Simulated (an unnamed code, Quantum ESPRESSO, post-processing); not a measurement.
# Ag(111), 5 layers: capacitance across a vacuum gap, part 4 of 5

How does the Fermi level of Ag(111), 5 layers move as charge is added against a counter-electrode?

Quantum ESPRESSO 7.5; plane-wave DFT, PBE, GBRV ultrasoft pseudopotentials; geometry by the unnamed code with PAW datasets.

So far. Step 8 (Self-consistent run: charge 0.0435 e): The electrode's potential over the Fermi level goes from 6.892 to 9.331 eV, the far face's from 4.493 to 4.505 eV. Step 8 (Self-consistent run: charge 0.0435 e): Gauss's law asks for a slope of 180.95 q/A = 1.087 eV/Å in the gap; the run gives 1.084.

**9. Potential against charge, and the capacitance**

Read from the output:

```
mean capacitance (straight-line fit) : 2.031 μF/cm²
effective gap ε₀/C                   : 4.360 Å
```

Electrode's potential less the Fermi level against charge of the slab:

```
charge of the slab (1e13 e/cm²)  electrode's potential less the Fermi level (eV)
                          -3.00                                             2.24
                          -1.50                                             3.36
                           0.00                                             4.52
                           1.50                                             5.70
                           3.00                                             6.89
                           6.01                                             9.33
```

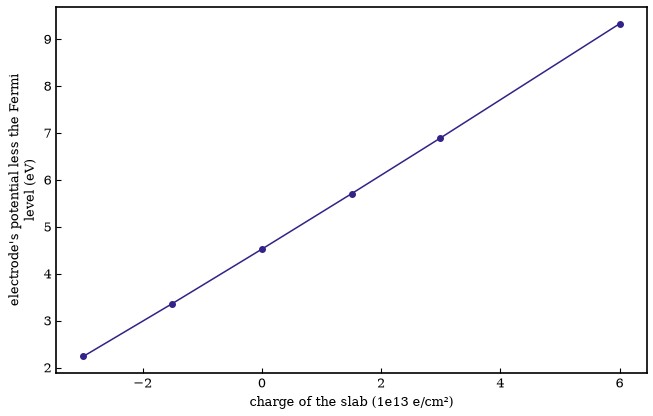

Electrode's potential less the Fermi level against charge of the slab.

The differential capacitance by charge of the slab:

```
charge of the slab (1e13 e/cm²)  differential capacitance (μF/cm²)
                          -2.25                               2.12
                          -0.75                               2.07
                           0.75                               2.04
                           2.25                               2.01
                           4.50                               1.98
```

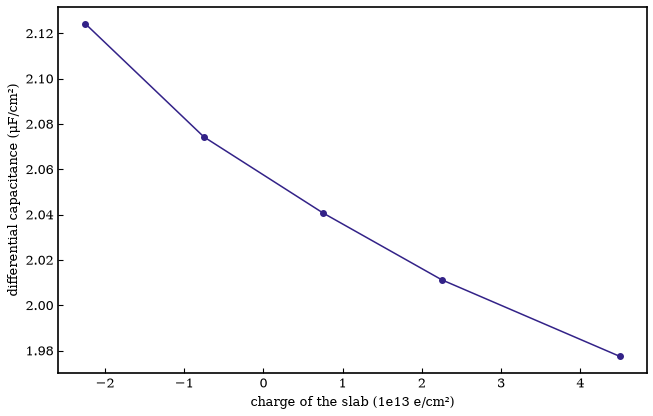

Differential capacitance against charge of the slab.

**10. SCF with pw.x: constant Fermi level -5.0 eV**

GC-SCF turns the question round: the Fermi level is set (gcscf_mu, against the electrode) and the charge is found.

File mu0.in:

```
&control
  prefix = 'mu0'
  outdir = './out'
  pseudo_dir = './pseudo'
  calculation = 'scf'
  tprnfor = .true.
/
&system
  ibrav = 0
  nat = 5
  ntyp = 1
  ecutwfc = 40
  ecutrho = 200
  occupations = 'smearing'
  smearing = 'mv'
  degauss = 0.02
  assume_isolated = 'esm'
  esm_bc = 'bc3'
  lgcscf = .true.
  gcscf_mu = -5.0
/
&electrons
  conv_thr = 1e-07
  mixing_beta = 0.1
  electron_maxstep = 120
  mixing_mode = 'TF'
  diagonalization = 'rmm-davidson'
  diago_rmm_conv = .false.
  diago_full_acc = .true.
/
ATOMIC_SPECIES
  Ag  107.8682  ag_pbe_v1.4.uspp.F.UPF
CELL_PARAMETERS angstrom
  2.89206673507891 0.00000000002887 0.00000000000000
  1.44603336751446 2.50460326203269 0.00000000000000
  0.00000000000000 0.00000000000000 24.44545040390000
ATOMIC_POSITIONS crystal
  Ag  0.666666666667 0.666666666667 -0.134044839211
  Ag  0.000000000000 0.000000000000 -0.037447617211
  Ag  0.333333333333 0.333333333333 0.059149604889
  Ag  0.666666666667 0.666666666667 0.157402404970
  Ag  -0.000000000000 -0.000000000000 0.256767061565
K_POINTS automatic
  12 12 1 0 0 0
```

Started as:

```bash
$ OMP_NUM_THREADS=1 mpirun -n 8 pw.x -nk 8 -in mu0.in > mu0.out
```

Log:

```text
[banner, memory and clock lines left out]
Program PWSCF v.7.5 starts
[citation notice left out]

[...]
Message from routine iosys:
[...]
Message from routine setup:
[...]
bravais-lattice index     =            0
     lattice parameter (alat)  =       5.4652  a.u.
     unit-cell volume          =    1194.9284 (a.u.)^3
     number of atoms/cell      =            5
     number of atomic types    =            1
     number of electrons       =        95.00
     number of Kohn-Sham states=           58
     kinetic-energy cutoff     =      40.0000  Ry
     charge density cutoff     =     200.0000  Ry
     scf convergence threshold =      1.0E-07
     mixing beta               =       0.1000
     number of iterations used =            8  TF        mixing
     Exchange-correlation=  SLA  PW   PBX  PBC
                           (   1   4   3   4   0   0   0)

     Effective Screening Medium Method
     Boundary Conditions: Vacuum-Slab-Metal
     total charge in unit cell        =   0.0000
     grid points for fit at edges     =        4

     >>>>> Grand-Canonical SCF is activated <<<<<
     Initial Total Charge  =     0.000000 e
     Target Fermi Energy   =    -5.000000 eV
     Thr. of Fermi Energy  =     0.010000 eV
     Wave-shift of Kerker  =     0.400000 bohr^-1
     Wave-shift of Hartree =     1.500000 bohr^-1
     Mixing Rate of Fermi  =     0.050000

[...]
PseudoPot. # 1 for Ag read from file:
     ./pseudo/ag_pbe_v1.4.uspp.F.UPF
     Pseudo is Ultrasoft + core correction, Zval = 19.0
     Generated by new atomic code, or converted to UPF format
     Using radial grid of  887 points,  6 beta functions with:
                l(1) =   0
                l(2) =   0
                l(3) =   1
                l(4) =   1
                l(5) =   2
                l(6) =   2
     Q(r) pseudized with  6 coefficients,  rinner =    1.300   1.300   1.300
                                                       1.300   1.300

     atomic species   valence    mass     pseudopotential
     Ag               19.00   107.86820     Ag( 1.00)

      6 Sym. Ops. (no inversion) found

[...]
number of k points=    19  Marzari-Vanderbilt smearing, width (Ry)=  0.0200
[...]
Dense  grid:    57195 G-vectors     FFT dimensions: (  25,  25, 216)

     Smooth grid:    40469 G-vectors     FFT dimensions: (  24,  24, 192)

     Initial potential from superposition of free atoms

     starting charge      92.4998, renormalised to      95.0000

     negative rho (up, down):  2.490E-03 0.000E+00
     Starting wfcs are   65 randomized atomic wfcs

     Self-consistent Calculation

     iteration #  1     ecut=    40.00 Ry     beta= 0.10
     Davidson diagonalization with overlap
     ethr =  1.00E-05,  avg # of iterations = 77.9

     negative rho (up, down):  2.774E-03 0.000E+00

     total energy              =   -1479.17177695 Ry
     estimated scf accuracy    <       3.57232957 Ry

     total charge of GC-SCF    =       0.00665809 e
     the Fermi energy          =      -0.53976892 eV
                        (error :       4.46023108 eV)

     iteration #  2     ecut=    40.00 Ry     beta= 0.10
[...]
negative rho (up, down):  7.643E-03 0.000E+00

[...]
total energy              =   -1477.53411529 Ry
     estimated scf accuracy    <       2.13290843 Ry

     total charge of GC-SCF    =       0.01867297 e
     the Fermi energy          =      -2.52341422 eV
                        (error :       2.47658578 eV)

     iteration #  3     ecut=    40.00 Ry     beta= 0.10
     RMM-DIIS diagonalization
[...]
negative rho (up, down):  8.869E-03 0.000E+00

[...]
total energy              =   -1478.06222463 Ry
     estimated scf accuracy    <       0.09374677 Ry

     total charge of GC-SCF    =       0.01973349 e
     the Fermi energy          =      -5.74062611 eV
                        (error :       0.74062611 eV)

     iteration #  4     ecut=    40.00 Ry     beta= 0.10
     RMM-DIIS diagonalization
[...]
negative rho (up, down):  9.854E-03 0.000E+00

[...]
total energy              =   -1478.05031277 Ry
     estimated scf accuracy    <       0.03836568 Ry

     total charge of GC-SCF    =       0.01777562 e
     the Fermi energy          =      -6.00991099 eV
                        (error :       1.00991099 eV)

     iteration #  5     ecut=    40.00 Ry     beta= 0.10
[...]
negative rho (up, down):  9.746E-03 0.000E+00

[...]
total energy              =   -1478.04632002 Ry
     estimated scf accuracy    <       0.01667827 Ry

     total charge of GC-SCF    =       0.01334827 e
     the Fermi energy          =      -5.69292029 eV
                        (error :       0.69292029 eV)

     iteration #  6     ecut=    40.00 Ry     beta= 0.10
     RMM-DIIS diagonalization
[...]
negative rho (up, down):  9.601E-03 0.000E+00

[...]
total energy              =   -1478.05310563 Ry
     estimated scf accuracy    <       0.00349846 Ry

     total charge of GC-SCF    =       0.01371328 e
     the Fermi energy          =      -4.87667648 eV
                        (error :       0.12332352 eV)

[...]
iteration # 29     ecut=    40.00 Ry     beta= 0.10
     RMM-DIIS diagonalization
     c_bands:  2 eigenvalues not converged
     c_bands:  2 eigenvalues not converged
     c_bands:  2 eigenvalues not converged
[...]
negative rho (up, down):  2.704E-03 0.000E+00

[...]
total energy              =   -1478.05449650 Ry
     estimated scf accuracy    <       0.00000067 Ry

     total charge of GC-SCF    =       0.00492730 e
     the Fermi energy          =      -5.00911467 eV
                        (error :       0.00911467 eV)

     iteration # 30     ecut=    40.00 Ry     beta= 0.10
[...]
negative rho (up, down):  2.480E-03 0.000E+00

[...]
total energy              =   -1478.05563834 Ry
     estimated scf accuracy    <       0.00000010 Ry

     total charge of GC-SCF    =       0.00472517 e
     the Fermi energy          =      -5.00775312 eV
                        (error :       0.00775312 eV)

     iteration # 31     ecut=    40.00 Ry     beta= 0.10
     RMM-DIIS diagonalization
     c_bands:  2 eigenvalues not converged
     c_bands:  2 eigenvalues not converged
     c_bands:  2 eigenvalues not converged
[...]
negative rho (up, down):  2.447E-03 0.000E+00

[...]
total energy              =   -1478.05580021 Ry
     estimated scf accuracy    <       0.00000014 Ry

     total charge of GC-SCF    =       0.00470527 e
     the Fermi energy          =      -5.00281114 eV
                        (error :       0.00281114 eV)

     iteration # 32     ecut=    40.00 Ry     beta= 0.10
     RMM-DIIS diagonalization
[...]
negative rho (up, down):  1.985E-03 0.000E+00

[...]
End of self-consistent calculation

          k = 0.0000 0.0000 0.0000 (  5193 PWs)   bands (ev):

   -96.9709 -96.9475 -96.8572 -96.7596 -96.7211 -60.4686 -60.4264 -60.3846
   -60.3846 -60.3638 -60.3638 -60.3247 -60.2584 -60.2584 -60.2120 -60.1800
   -60.1800 -60.1699 -60.1439 -60.1439 -12.4112 -11.7691 -11.2459 -11.0932
   -11.0354  -9.7689  -9.7331  -9.7100  -9.7100  -9.6090  -9.6090  -9.5840
    -9.5840  -9.4129  -9.4129  -9.3605  -9.3605  -9.1944  -8.6898  -8.6898
    -8.6437  -8.6437  -8.3909  -8.3909  -8.1552  -8.1552  -7.9725  -7.9725
    -7.7577  -5.7140  -4.8407  -1.4397  -0.7516  -0.5008   1.0226   1.4263
     3.8413   3.8929

          k =-0.0000 0.0962 0.0000 (  5195 PWs)   bands (ev):

   -96.9701 -96.9468 -96.8564 -96.7589 -96.7204 -60.4665 -60.4254 -60.3933
   -60.3867 -60.3726 -60.3659 -60.3241 -60.2663 -60.2604 -60.2114 -60.1881
   -60.1821 -60.1691 -60.1520 -60.1459 -12.2224 -11.5880 -11.1183 -10.9471
   -10.8867  -9.8587  -9.7839  -9.7449  -9.6539  -9.6195  -9.5839  -9.5215
    -9.5030  -9.4924  -9.4026  -9.3265  -9.2928  -9.2668  -8.7677  -8.7661
    -8.7028  -8.6255  -8.5438  -8.3907  -8.2985  -8.1575  -8.1544  -7.9659
    -7.2485  -5.4238  -4.4315  -1.2852  -0.5861  -0.3780   1.1820   1.5756
     3.9924   4.0536

[...]
the Fermi energy is    -5.0025 ev

!    total energy              =   -1478.05519597 Ry
     estimated scf accuracy    <       0.00000006 Ry

!    total charge of GC-SCF    =       0.00445042 e
     smearing contrib. (-TS)   =       0.00002455 Ry
     internal energy E=F+TS    =   -1478.05522052 Ry

     The total energy is F=E-TS. E is the sum of the following terms:
     one-electron contribution = -146260.21003618 Ry
     hartree contribution      =   73101.20593321 Ry
     xc contribution           =    -144.85374598 Ry
     ewald contribution        =   71825.80426393 Ry
     pot.stat. contrib. (-muN) =      -0.00163550 Ry

     convergence has been achieved in  32 iterations

     negative rho (up, down):  1.985E-03 0.000E+00

     Forces acting on atoms (cartesian axes, Ry/au):

     atom    1 type  1   force =     0.00000000    0.00000000   -0.00689502
     atom    2 type  1   force =     0.00000000    0.00000000    0.00191270
     atom    3 type  1   force =     0.00000000    0.00000000    0.00450112
     atom    4 type  1   force =     0.00000000    0.00000000    0.00013849
     atom    5 type  1   force =     0.00000000    0.00000000   -0.00052186

     Total force =     0.008471     Total SCF correction =     0.005032
     SCF correction compared to forces is large: reduce conv_thr to get better values

[...]
```

This step gave:

- Fermi energy: -5.003 eV
- vacuum line at the lower end of the cell, over the Fermi level: 4.473 eV
- slope of the potential above: 0.1112 eV/Å
- vacuum line at the upper end of the cell, over the Fermi level: 5.002 eV
- charge found by GC-SCF: 0.004450 e

The potential energy, planar mean oscillates, so the rows of the table below give means over windows of 2.38 Å about each position, cut where the curve ends. Its maxima inside the range that stand out by 2 % of the span (Å: eV): -2.1: 0.688, 0.2: 0.783, 2.6: 0.998, 5.1: 1.09. Its minima: -3.3: -22.6, -0.9: -22.8, 1.5: -22.6, 3.9: -22.8, 6.2: -22.4.

Electrostatic potential energy of an electron; zero at the Fermi level. Potential energy, planar mean against z; means over each step:

```
 z (Å)  potential energy, planar mean (eV)
-11.03                                4.47
 -8.65                                4.47
 -6.27                                4.40
 -3.89                               -7.25
 -1.51                               -8.89
  0.87                               -8.77
  3.25                               -8.66
  5.63                               -8.46
  8.01                                2.60
 10.39                                4.79
```

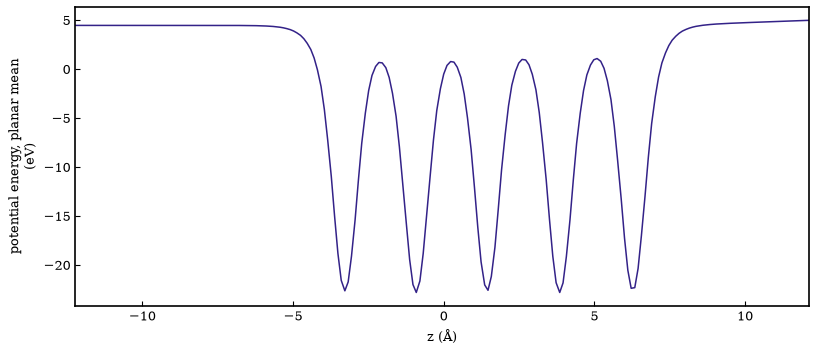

Potential energy, planar mean, plotted against z.

Gauss's law asks for a slope of 180.95 q/A = 0.111 eV/Å in the gap; the run gives 0.111.

**11. Ground state: constant Fermi level -3.0 eV**

mu1.in, as its differences from the input of step 10:

```diff
@@ -1,3 +1,3 @@
 &control
-  prefix = 'mu0'
+  prefix = 'mu1'
   outdir = './out'
@@ -19,3 +19,3 @@
   lgcscf = .true.
-  gcscf_mu = -5.0
+  gcscf_mu = -3.0
 /
```

Started as:

```bash
$ OMP_NUM_THREADS=1 mpirun -n 8 pw.x -nk 8 -in mu1.in > mu1.out
```

Log:

```text
[banner, memory and clock lines left out]
Program PWSCF v.7.5 starts
[...]
Message from routine iosys:
[...]
Message from routine setup:
[...]
number of electrons       =        95.00
     number of Kohn-Sham states=           58
     kinetic-energy cutoff     =      40.0000  Ry
     charge density cutoff     =     200.0000  Ry
[...]
number of k points=    19  Marzari-Vanderbilt smearing, width (Ry)=  0.0200
[...]
Dense  grid:    57195 G-vectors     FFT dimensions: (  25,  25, 216)
[...]
negative rho (up, down):  2.490E-03 0.000E+00
     Starting wfcs are   65 randomized atomic wfcs
[...]
negative rho (up, down):  2.636E-03 0.000E+00
[...]
estimated scf accuracy    <       3.42648828 Ry
[...]
the Fermi energy          =      -0.43976892 eV
[...]
negative rho (up, down):  8.660E-03 0.000E+00
[...]
estimated scf accuracy    <       2.10309486 Ry
[...]
the Fermi energy          =      -1.72697971 eV
[...]
negative rho (up, down):  9.520E-03 0.000E+00
[...]
estimated scf accuracy    <       0.06082034 Ry
[...]
the Fermi energy          =      -4.42981104 eV
[...]
negative rho (up, down):  1.077E-02 0.000E+00
[...]
estimated scf accuracy    <       0.03640122 Ry
[...]
the Fermi energy          =      -4.40396064 eV
[...]
negative rho (up, down):  1.091E-02 0.000E+00
[...]
estimated scf accuracy    <       0.00780362 Ry
[...]
the Fermi energy          =      -3.29268064 eV
[...]
negative rho (up, down):  1.085E-02 0.000E+00
[...]
estimated scf accuracy    <       0.00531204 Ry
[...]
the Fermi energy          =      -3.10944811 eV
[...]
negative rho (up, down):  1.182E-02 0.000E+00
[...]
estimated scf accuracy    <       0.00587879 Ry
[...]
the Fermi energy          =      -3.10140146 eV
[...]
negative rho (up, down):  1.198E-02 0.000E+00
[...]
estimated scf accuracy    <       0.00128126 Ry
[...]
the Fermi energy          =      -3.10843563 eV
[...]
negative rho (up, down):  1.182E-02 0.000E+00
[...]
estimated scf accuracy    <       0.00058947 Ry
[...]
the Fermi energy          =      -3.17125940 eV
[...]
negative rho (up, down):  1.186E-02 0.000E+00
[...]
estimated scf accuracy    <       0.00039925 Ry
[...]
the Fermi energy          =      -3.10780356 eV
[...]
negative rho (up, down):  1.181E-02 0.000E+00
[...]
estimated scf accuracy    <       0.00012784 Ry
[...]
the Fermi energy          =      -3.16964784 eV
[...]
negative rho (up, down):  1.096E-02 0.000E+00
[...]
estimated scf accuracy    <       0.00008253 Ry
[...]
the Fermi energy          =      -3.16474772 eV
[...]
negative rho (up, down):  1.039E-02 0.000E+00
[...]
estimated scf accuracy    <       0.00024898 Ry
[...]
the Fermi energy          =      -3.06633999 eV
[...]
negative rho (up, down):  1.014E-02 0.000E+00
[...]
estimated scf accuracy    <       0.00009018 Ry
[...]
the Fermi energy          =      -3.06774281 eV
[...]
negative rho (up, down):  8.666E-03 0.000E+00
[...]
estimated scf accuracy    <       0.00002009 Ry
[...]
the Fermi energy          =      -3.07941561 eV
[...]
negative rho (up, down):  8.562E-03 0.000E+00
[...]
estimated scf accuracy    <       0.00003470 Ry
[...]
the Fermi energy          =      -3.07459192 eV
[...]
negative rho (up, down):  8.277E-03 0.000E+00
[...]
estimated scf accuracy    <       0.00000694 Ry
[...]
the Fermi energy          =      -3.07666145 eV
[...]
negative rho (up, down):  7.087E-03 0.000E+00
[...]
estimated scf accuracy    <       0.00000553 Ry
[...]
the Fermi energy          =      -3.07069428 eV
[...]
negative rho (up, down):  6.704E-03 0.000E+00
[...]
estimated scf accuracy    <       0.00000360 Ry
[...]
the Fermi energy          =      -3.05209766 eV
[...]
negative rho (up, down):  6.226E-03 0.000E+00
[...]
estimated scf accuracy    <       0.00000260 Ry
[...]
the Fermi energy          =      -3.05111619 eV
[...]
negative rho (up, down):  5.455E-03 0.000E+00
[...]
estimated scf accuracy    <       0.00000202 Ry
[...]
the Fermi energy          =      -3.04893247 eV
[...]
negative rho (up, down):  5.139E-03 0.000E+00
[...]
estimated scf accuracy    <       0.00000122 Ry
[...]
the Fermi energy          =      -3.03867333 eV
[...]
negative rho (up, down):  4.871E-03 0.000E+00
[...]
estimated scf accuracy    <       0.00000105 Ry
[...]
the Fermi energy          =      -3.03545997 eV
[...]
negative rho (up, down):  4.054E-03 0.000E+00
[...]
estimated scf accuracy    <       0.00000099 Ry
[...]
the Fermi energy          =      -3.03074155 eV
[...]
negative rho (up, down):  3.753E-03 0.000E+00
[...]
estimated scf accuracy    <       0.00000045 Ry
[...]
the Fermi energy          =      -3.02707560 eV
[...]
negative rho (up, down):  3.691E-03 0.000E+00
[...]
estimated scf accuracy    <       0.00000030 Ry
[...]
the Fermi energy          =      -3.02105241 eV
[...]
negative rho (up, down):  3.436E-03 0.000E+00
[...]
estimated scf accuracy    <       0.00000028 Ry
[...]
the Fermi energy          =      -3.01957265 eV
[...]
negative rho (up, down):  3.288E-03 0.000E+00
[...]
estimated scf accuracy    <       0.00000028 Ry
[...]
the Fermi energy          =      -3.01748502 eV
[...]
negative rho (up, down):  2.949E-03 0.000E+00
[...]
estimated scf accuracy    <       0.00000022 Ry
[...]
the Fermi energy          =      -3.01330860 eV
[...]
negative rho (up, down):  2.922E-03 0.000E+00
[...]
estimated scf accuracy    <       0.00000017 Ry
[...]
the Fermi energy          =      -3.00831850 eV
[...]
negative rho (up, down):  2.768E-03 0.000E+00
[...]
estimated scf accuracy    <       0.00000012 Ry
[...]
the Fermi energy          =      -3.00899562 eV
[...]
negative rho (up, down):  2.594E-03 0.000E+00
[...]
estimated scf accuracy    <       0.00000011 Ry
[...]
the Fermi energy          =      -3.00912506 eV
[...]
negative rho (up, down):  1.887E-03 0.000E+00
[...]
the Fermi energy is    -3.0071 ev
!    total energy              =   -1478.05634809 Ry
     estimated scf accuracy    <       0.00000008 Ry
!    total charge of GC-SCF    =      -0.01460078 e
     smearing contrib. (-TS)   =      -0.00003342 Ry
     internal energy E=F+TS    =   -1478.05631467 Ry
[...]
one-electron contribution = -146274.60215997 Ry
     hartree contribution      =   73115.59850596 Ry
     xc contribution           =    -144.86014400 Ry
     ewald contribution        =   71825.80426393 Ry
[...]
convergence has been achieved in  33 iterations
     negative rho (up, down):  1.887E-03 0.000E+00
[...]
Total force =     0.008226     Total SCF correction =     0.003641
[...]
```

This step gave:

```
Fermi energy                                                   : -3.007 eV
vacuum line at the lower end of the cell, over the Fermi level : 4.556 eV
slope of the potential above                                   : -0.3632 eV/Å
vacuum line at the upper end of the cell, over the Fermi level : 3.008 eV
charge found by GC-SCF                                         : -0.01460 e
```

Gauss's law asks for a slope of 180.95 q/A = -0.365 eV/Å in the gap; the run gives -0.363.

(Part 4 of 5 ends here.)

[Logs are printed without paths, hosts, clocks, repeated set-up lines and the standing remarks that a program may print on its own settings, such as how far it seeks lower states.]

[Hosts, paths, dates, database ids (printed as entryN), source tags and the programs' standing remarks are cut or masked in the printed files.]

[Maps of the electrostatic potential energy from the unnamed code leave out the sawtooth potential of an applied field or a dipole correction, so their vacuum need not be flat; planar profiles and work functions include it.]
